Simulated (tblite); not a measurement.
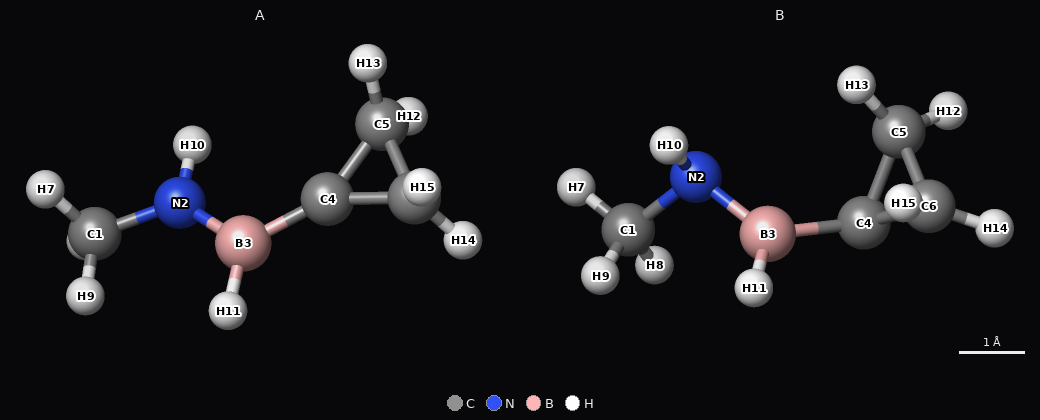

Two geometries of C₄H₉BN (multiplicity 2), drawn at one scale. One is the start of a relaxation, the other its converged end. Style: ball-and-stick. Shown at a tilt.

Computed with GFN2-xTB geometry optimisation, gas phase in tblite. 

**Which one is relaxed?**

Structure A is the relaxed one. The energy falls by 207.3 kJ/mol in 113 geometry steps. The atom that moves furthest after the best rigid fit is H10 (1.64 Å). By element the largest moves are H 1.64 Å, C 0.87 Å, N 0.48 Å, B 0.16 Å. Among the contacts that change: B3–C4 1.598 → 1.490 Å, N2–B3 1.511 → 1.405 Å, C4–C5 1.533 → 1.467 Å, C4–C6 1.523 → 1.464 Å. Among the angles between lasting bonds that change: B3–C4–C6 112.9° → 149.7°, B3–C4–C5 112.3° → 148.3°, C1–N2–B3 110.0° → 127.7°. Cost: 0.45 s on 1 thread of Arm Neoverse V2, with other jobs on the host.
